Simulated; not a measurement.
Geometry relaxation, with input and output: CmPd₃ (part 2 of 2)

The same run, continued: CmPd₃ (Pm-3m, 8 atoms in the cell); DFT PBE+U, scalar-relativistic, plane waves, PAW, Ueff = 4 eV on Cm f, spin-polarised; cutoff 420 eV, 8×8×4 k-mesh, Gaussian smearing of 0.05 eV, collinear spins. It belongs to a series of runs on one base structure; here: volume × 1.040.

Output, continued:
```
  k-point 0 ↑: bands = ["-66.4916", "-66.4811", "-66.4811", "-66.4796", "-66.4756", "-66.4746", "-34.1025", "-32.3186", "-32.2977", "-32.2967", "-32.2967", "-32.2722", "-32.2722", "-32.2715", "-32.2715", "-32.2645", "-32.2629", "-32.2629", "-32.2255", "-32.1734", "-32.1263", "-32.1096", "-32.1096", "-32.1088", "-32.0826", "-30.2712", "-4.0695", "-4.0695", "-4.0151", "-1.3544", "-1.3544", "-1.2836", "11.1359", "12.5596", "12.5596", "12.6090", "12.6148", "12.6748", "12.6748", "12.7380", "12.9069", "12.9093", "13.3229", "13.3998", "13.4016", "13.4016", "14.2247", "14.3432", "14.3432", "14.5619", "14.7196", "14.8668", "14.8668", "14.8961", "15.0125", "15.0264", "15.0264", "15.1455", "15.1455", "15.1576", "15.3550", "15.6493", "15.6493", "15.7814", "16.0006", "16.2332", "16.2433", "16.3651", "16.6447", "17.0506", "17.0510", "17.0510", "19.1528", "19.1528", "20.3068", "20.3068", "20.3313", "20.4417", "20.4417", "20.5411", "20.5411", "20.6771", "20.6797", "20.6800", "20.7554", "21.5866", "21.5866", "21.6026", "22.5957", "23.6881", "23.7274", "23.9716", "23.9716", "24.7498", "27.4549", "27.4754"]
  k-point 1 ↑: bands = ["-66.4905", "-66.4839", "-66.4803", "-66.4776", "-66.4764", "-66.4749", "-34.1032", "-32.3131", "-32.2960", "-32.2942", "-32.2896", "-32.2763", "-32.2730", "-32.2727", "-32.2711", "-32.2664", "-32.2656", "-32.2600", "-32.2322", "-32.1645", "-32.1233", "-32.1195", "-32.1110", "-32.1067", "-32.0877", "-30.2702", "-4.0807", "-4.0691", "-4.0154", "-1.3740", "-1.3563", "-1.2842", "11.5294", "12.5149", "12.5497", "12.5839", "12.6044", "12.6169", "12.6272", "12.7281", "13.1437", "13.1994", "13.4642", "13.5516", "13.5875", "13.6233", "13.7846", "14.1413", "14.4118", "14.4358", "14.5228", "14.5336", "14.6721", "14.8306", "14.8565", "15.0609", "15.2179", "15.2258", "15.2419", "15.2976", "15.5089", "15.7018", "15.7096", "15.7456", "16.1473", "16.2291", "16.2616", "16.4326", "16.6522", "16.6957", "16.7320", "16.9520", "19.0953", "19.3798", "19.5038", "19.6489", "20.2311", "20.3782", "20.5130", "20.5241", "20.6254", "20.6900", "20.6967", "20.7090", "21.0922", "21.1092", "21.3453", "22.2702", "22.8975", "23.3007", "23.6059", "23.8744", "24.7055", "25.0631", "26.9982", "27.4129"]
  k-point 2 ↑: bands = ["-66.4876", "-66.4875", "-66.4786", "-66.4781", "-66.4762", "-66.4754", "-34.1040", "-32.3062", "-32.2956", "-32.2858", "-32.2854", "-32.2799", "-32.2760", "-32.2754", "-32.2703", "-32.2687", "-32.2679", "-32.2483", "-32.2480", "-32.1428", "-32.1421", "-32.1169", "-32.1168", "-32.0984", "-32.0983", "-30.2691", "-4.0918", "-4.0687", "-4.0156", "-1.3936", "-1.3583", "-1.2847", "12.4376", "12.4632", "12.5336", "12.5548", "12.5636", "12.6001", "12.6217", "12.7205", "12.7247", "13.5118", "13.7110", "13.8125", "13.8176", "13.9022", "13.9034", "13.9163", "13.9566", "14.0194", "14.1442", "14.2597", "14.2769", "14.8432", "14.9387", "15.3414", "15.3721", "15.4192", "15.4424", "15.5334", "15.5551", "15.8851", "15.9005", "15.9679", "15.9709", "15.9879", "16.1791", "16.2029", "16.2220", "16.6631", "16.6743", "17.4878", "17.8398", "19.1105", "19.2173", "19.7256", "20.1830", "20.3566", "20.4953", "20.5044", "20.5819", "20.7109", "20.7138", "20.8098", "20.9117", "20.9772", "21.8219", "22.3559", "22.6191", "23.2190", "23.5800", "23.8876", "25.9111", "26.0492", "26.2911", "26.5145"]
  k-point 44 ↓: bands = ["-66.4815", "-66.4811", "-66.4811", "-66.4806", "-66.4796", "-66.4796", "-34.1044", "-32.3265", "-32.3098", "-32.2734", "-32.2734", "-32.2729", "-32.2727", "-32.2726", "-32.2716", "-32.2716", "-32.2677", "-32.2264", "-32.2238", "-32.1729", "-32.1729", "-32.1275", "-32.1273", "-32.0820", "-32.0820", "-30.2652", "-4.1313", "-4.0808", "-4.0808", "-1.4487", "-1.3732", "-1.3732", "12.5078", "12.5118", "12.5330", "12.5330", "12.5773", "12.6595", "12.6595", "14.1220", "14.2745", "14.3067", "14.3391", "14.3391", "14.3748", "14.3848", "14.6994", "14.6994", "14.7242", "14.8332", "14.8411", "14.8411", "14.8786", "14.8786", "14.9022", "15.0277", "15.0277", "15.0278", "15.0462", "15.0840", "15.0840", "15.3533", "15.3533", "15.5718", "15.5718", "15.5736", "15.7346", "15.8673", "15.8673", "15.9994", "16.0035", "16.3287", "16.3672", "19.0658", "19.1682", "19.1682", "19.2731", "20.0823", "20.4761", "20.4761", "20.6649", "20.6885", "20.7341", "20.7341", "20.7499", "20.8115", "20.8115", "20.9221", "22.0776", "22.6775", "23.8576", "23.8675", "24.5595", "24.5595", "27.3949", "27.5185"]
Occupation matrices written to [file]
--- Relaxed structure (1 steps of the walk, 1 accepted, 1 SCFs on fresh bases) ---
  F+E_penalty+E_count = -74231.18791369 eV   max|allowed force component| = 2.039e-28 eV/Å   (the final SCF, on the basis selected at the relaxed cell)
  cell:  # Å, volume = 152.2478 Å³
    - [4.2381237745, 0.0, 0.0]
    - [0.0, 4.23812377445, 4.2381237745]
    - [0.0, -5.0000242710411506e-11, 8.476247548949999]
  atoms:
    - { symbol: Cm, position: [0.0, 0.0, 0.0] }
    - { symbol: Pd, position: [0.0, 0.5, 0.0] }
    - { symbol: Pd, position: [0.49999999999999994, 0.5, 0.7500000000000001] }
    - { symbol: Pd, position: [0.49999999999999994, 4.0389678347315804e-28, 0.25000000000000006] }
    - { symbol: Cm, position: [0.0, 0.0, 0.5] }
    - { symbol: Pd, position: [0.0, 0.5, 0.5] }
    - { symbol: Pd, position: [0.49999999999999994, 0.5, 0.25] }
    - { symbol: Pd, position: [0.49999999999999994, 4.0389678347315804e-28, 0.75] }
--- Löwdin populations: 8 sites ---
  site symbol       q [e]    m [muB]
     0     Cm     19.1674     7.1562
     1     Pd     17.3633     0.0000
     2     Pd     17.3632    -0.0000
     3     Pd     17.3632    -0.0000
     4     Cm     19.1674    -7.1562
     5     Pd     17.3633     0.0000
     6     Pd     17.3632    -0.0000
     7     Pd     17.3632    -0.0000
  spilling = 0.010318 (of n_electrons = 144.000000)
```

File populations.tsv:
```
# site	symbol	l	j	q_up	q_dn
# orbitals = lowdin
# n_electrons = 144.000000
# spilling = 0.010318
# projection_atom_Cm: [Xe 4f14 5d10] 5f7 6s2 6p6 6d1 7s2
# projection_atom_Pd: [Ar 3d10] 4s2 4p6 4d10
0	Cm	0_6S	-	0.991437	0.992732
0	Cm	0_7S	-	0.664594	0.626838
0	Cm	1_6P	-	2.993556	2.988808
0	Cm	2_6D	-	1.520573	1.286536
0	Cm	3_5F	-	6.991642	0.110725
1	Pd	0_4S	-	0.993385	0.993385
1	Pd	1_4P	-	2.993756	2.993756
1	Pd	2_4D	-	4.694488	4.694488
2	Pd	0_4S	-	0.993380	0.993380
2	Pd	1_4P	-	2.993751	2.993751
2	Pd	2_4D	-	4.694470	4.694470
3	Pd	0_4S	-	0.993380	0.993380
3	Pd	1_4P	-	2.993751	2.993751
3	Pd	2_4D	-	4.694470	4.694470
4	Cm	0_6S	-	0.992732	0.991437
4	Cm	0_7S	-	0.626838	0.664594
4	Cm	1_6P	-	2.988808	2.993556
4	Cm	2_6D	-	1.286536	1.520573
4	Cm	3_5F	-	0.110725	6.991642
5	Pd	0_4S	-	0.993385	0.993385
5	Pd	1_4P	-	2.993756	2.993756
5	Pd	2_4D	-	4.694488	4.694488
6	Pd	0_4S	-	0.993380	0.993380
6	Pd	1_4P	-	2.993751	2.993751
6	Pd	2_4D	-	4.694470	4.694470
7	Pd	0_4S	-	0.993380	0.993380
7	Pd	1_4P	-	2.993751	2.993751
7	Pd	2_4D	-	4.694470	4.694470
```

Trajectory as extended XYZ (Å, eV, eV/Å), 2 frames, from step=1 to step=2:
```
8
Lattice="4.2381 0.0000 0.0000 0.0000 4.2381 4.2381 0.0000 0.0000 8.4762" Properties=species:S:1:pos:R:3:forces:R:3 step=1 energy=-74231.18791 pressure_GPa=-4.30
Cm    0.0000    0.0000    0.0000    0.0000   0.0000   0.0000
Pd    0.0000    2.1191    2.1191    0.0000   0.0000   0.0000
Pd    2.1191    2.1191    8.4762    0.0000   0.0000   0.0000
Pd    2.1191    0.0000    2.1191    0.0000   0.0000   0.0000
Cm    0.0000    0.0000    4.2381    0.0000   0.0000   0.0000
Pd    0.0000    2.1191    6.3572    0.0000   0.0000   0.0000
Pd    2.1191    2.1191    4.2381    0.0000   0.0000   0.0000
Pd    2.1191    0.0000    6.3572    0.0000   0.0000   0.0000
8
Lattice="4.2381 0.0000 0.0000 0.0000 4.2381 4.2381 0.0000 0.0000 8.4762" Properties=species:S:1:pos:R:3:forces:R:3 step=2 energy=-74231.18791 pressure_GPa=-4.30
Cm    0.0000    0.0000    0.0000    0.0000   0.0000   0.0000
Pd    0.0000    2.1191    2.1191    0.0000   0.0000   0.0000
Pd    2.1191    2.1191    8.4762    0.0000   0.0000   0.0000
Pd    2.1191    0.0000    2.1191    0.0000   0.0000   0.0000
Cm    0.0000    0.0000    4.2381    0.0000   0.0000   0.0000
Pd    0.0000    2.1191    6.3572    0.0000   0.0000   0.0000
Pd    2.1191    2.1191    4.2381    0.0000   0.0000   0.0000
Pd    2.1191    0.0000    6.3572    0.0000   0.0000   0.0000
```

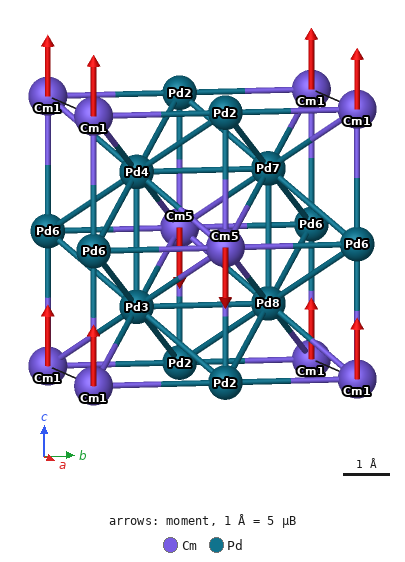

**Figure 1.** Magnetic moments of the sites as red arrows (ball-and-stick view of the reduced cell, seen slightly off an axis; atoms are numbered from 1 in the order of the input); small moments hardly show. The run is collinear, so the axis drawn is arbitrary. Site moments: Cm1 (6.84 μB); Cm5 (−6.84 μB). They are counted near the atoms and needn't add up to the moment of the cell.

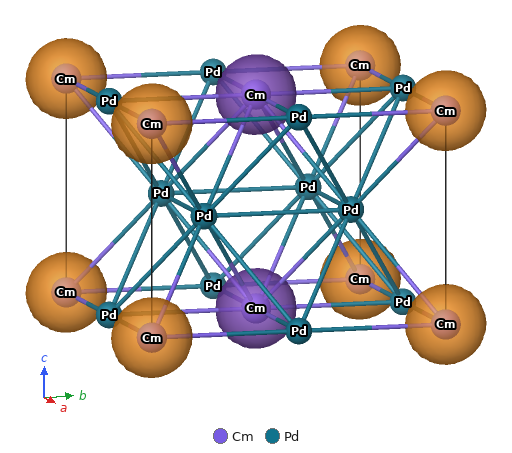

**Figure 2.** Isosurfaces of the spin density at +0.8 (orange) and −0.8 e/Å³ (purple), seen slightly off an axis. Sticks mark near contacts. The outline is the cell set on symmetry axes of the magnetic structure. The cell of the calculation (8 atoms) carries 0.0 μB net. The fields are those of the smooth PAW valence density.

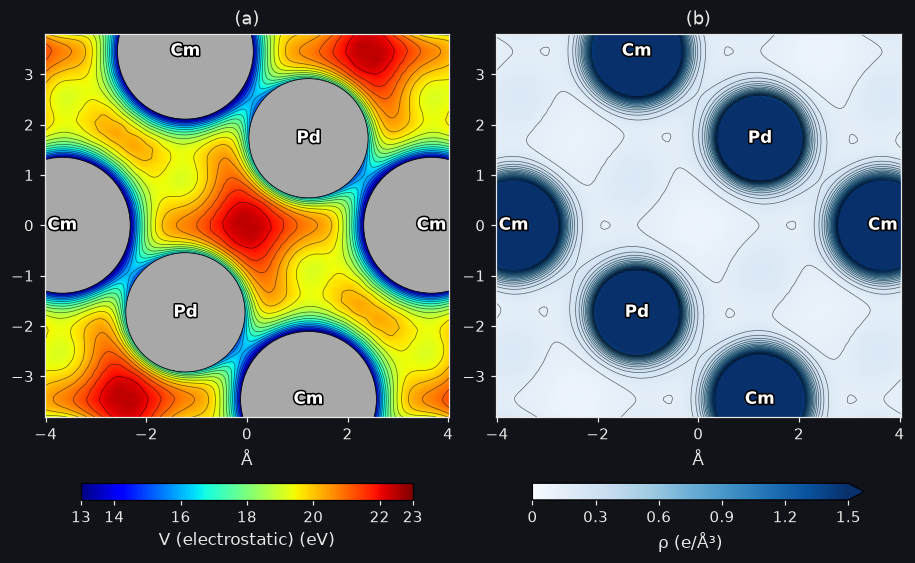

**Figure 3.** (a) electrostatic potential energy of an electron; (b) valence charge density (pseudo) on the (111) plane of the conventional cell of the magnetic structure. Grey discs, where drawn, cover atomic cores. Atoms in the plane: Cm and Pd. Cm–Pd (3.00 Å): ρ is about 0.22 e/Å³ halfway. Away from the nuclei the density in this plane falls to 0.08 e/Å³ at its lowest. Outside the cores the potential energy rises away from the atoms and is highest about 2.0 Å from the nearest atoms; outside the discs it spans about 9 eV, and its zero is arbitrary.

This output came from the following input.

Input:
```yaml
crystal:
  lattice:
    - [4.2381237745, 0.0, 0.0]
    - [0.0, 4.2381237744, 4.2381237745]
    - [0.0, -1.0e-10, 8.476247549]
  atoms:
    - { symbol: Cm, position: [0.0, 0.0, 0.0], spin: 7.51 }
    - { symbol: Pd, position: [0.0, 0.5, 0.0] }
    - { symbol: Pd, position: [0.5, 0.5, 0.75] }
    - { symbol: Pd, position: [0.5, 0.0, 0.25] }
    - { symbol: Cm, position: [0.0, 0.0, 0.5], spin: -7.51 }
    - { symbol: Pd, position: [0.0, 0.5, 0.5] }
    - { symbol: Pd, position: [0.5, 0.5, 0.25] }
    - { symbol: Pd, position: [0.5, 0.0, 0.75] }
basis:
  ecutwfc: 420
  ecutrho_ratio: 4
kpoints:
  mp_grid: { grid: [8, 8, 4] }
hamiltonian:
  xc: pbe
  hubbard:
    sites:
      - { species: Cm, l: f, u_eff: 4.0, starting_ns: start.occupation_matrices }
    ns_hold: { iters: 6 }
scf:
  occupations: { method: gaussian, width: 0.05 }
  lower_state_search: "off"
output:
  forces: true
  stress: true
  eigenvalues: true
  populations: true
  write_density: true
  write_potential: true
  elf: true
  volumetric_format: npy
magnetization:
  spin_polarized: true
relax:
  f_tol: 0.01
  max_steps: 40
  cell: { stress_tol: 0.1, fix: [volume] }
```

Launch command:
```bash
dft run input.yaml --threads 2 --pin off --max-ram 2662MiB --backend cpu --events-out ev --progress --plain --runs-dir out
```

Summary:

```json
{"quantity": "outcome", "value": "converged"}
{"quantity": "space group (tolerance 0.01 Å)", "value": "Pm-3m (221)"}
{"quantity": "electrons treated", "value": "144"}
{"quantity": "free energy", "value": "−74231.1879 eV"}
{"quantity": "Fermi energy", "value": "17.037 eV"}
{"quantity": "gap on the k-point mesh", "value": "none (metallic)"}
{"quantity": "net moment of the cell", "value": "0.00 μB"}
{"quantity": "integrated absolute moment", "value": "14.32 μB"}
{"quantity": "pressure", "value": "−4.30 GPa"}
{"quantity": "final volume", "value": "152.25 Å³"}
{"quantity": "largest force (length of the vector) at the end", "value": "under 0.001 eV/Å"}
{"quantity": "final cell", "value": "a = 4.238 Å, b = 5.994 Å, c = 8.476 Å, α = 45.00°, β = 90.00°, γ = 90.00°"}
{"quantity": "hardware", "value": "2 threads of an Arm (aarch64) CPU, shared host"}
{"quantity": "wall time", "value": "74 s (CPU time 2.5 min)"}
{"quantity": "peak memory", "value": "1.3 GiB"}
```

Notes:

The electronic state found may not be the lowest one. DFT+U on an f shell has many self-consistent states, and spin–orbit coupling is left out here.
